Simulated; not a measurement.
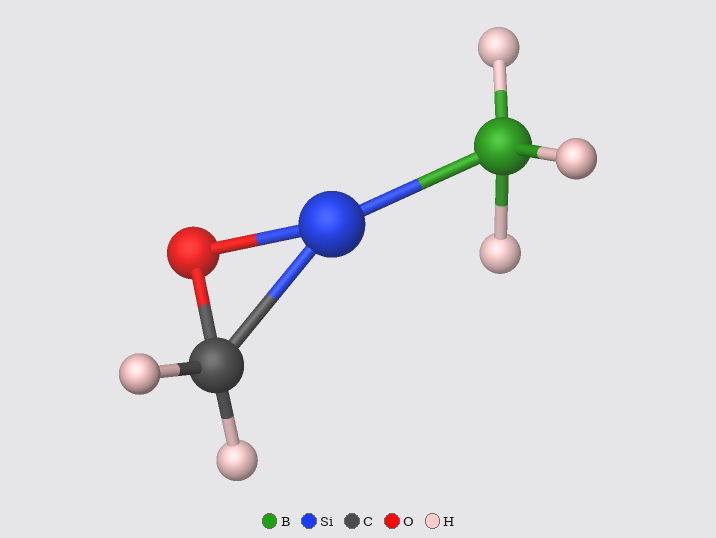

The geometry was computed by an optimisation with PBE-D4/def2-SVP. No frequency run is at hand to confirm it as a minimum. Method: RKS PBE-D4/def2-SVP.

Computed properties:

The species is CH₅BOSi.
- dipole moment: 2.18 D
- dispersion correction: −15.8 kJ/mol

The run behind this (9 atoms in its input) needed 22 s of wall time on 2 threads of Arm Neoverse V2. The host was shared, so the time is rough. The program was a development build.
